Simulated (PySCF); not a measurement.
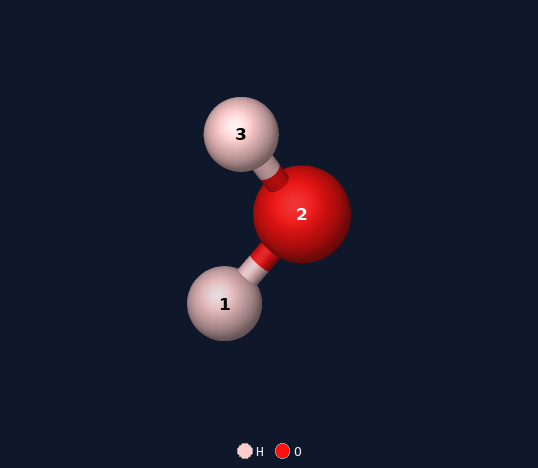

Numbered structure. The geometry was computed by an optimisation with PBE0-D4/def2-TZVP. No frequency run is at hand to confirm it as a minimum.

Question: Describe the coordination of atom 2.

Answer: O2 has 2 neighbours (H1 at 0.96, H3 at 0.96 Å); the arrangement is bent.

The PBE0-D4/def2-TZVP relaxation behind this (3 atoms in its input) took 4.7 s of wall time on 4 threads of AMD EPYC. The host was shared with other jobs.
